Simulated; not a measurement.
# Relaxing 63B₂O₃–37K₂O (mol %) glass with density-functional theory

A 63B₂O₃–37K₂O (mol %) glass at 2.08 g/cm³. The cell comes from a melt at 3000 K, run with Guillot and Sator's pair potential (2007) with the boron terms of Wang and co-workers (2018) and cooled to 300 K at 50 K/ps. After that the atoms were relaxed with PBE in the fixed cell. At this density PBE finds a pressure of −3.0 GPa: the cell would rather shrink. The plots compare the cell that the potential left with the relaxed one, as smoothed shares.

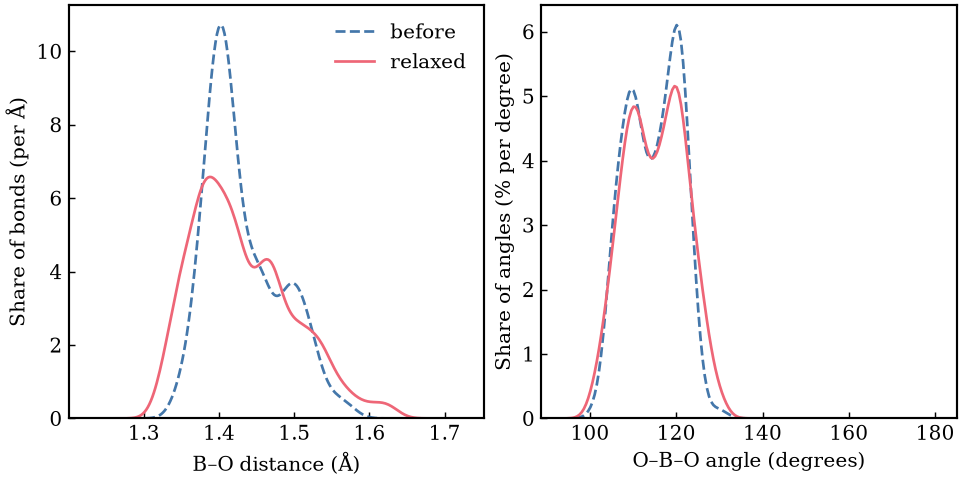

The mean B–O bond stays at 1.43 Å, and its spread from 0.049 to 0.066 Å. The O–B–O angles average 114.8° before and 115.2° after, with standard deviations of 6.0° and 6.7°. The relaxation frees 173 meV per atom; the start was a snapshot at 300 K, so about 39 meV of it is heat, and part of the first spread is thermal motion. One of the 38 B atoms ends with another number of O neighbours.

Values given without a source come from calculations.

Measured cost of the runs behind these results (PBE, K11B19O34, 128 atoms, k-mesh 1×1×1, cutoff 420 eV), all on 4 threads of Arm Neoverse N1, shared host:

| run | wall time |
| --- | --- |
| SCF and DOS | 82 s |
| relaxation of atoms | 32 min |
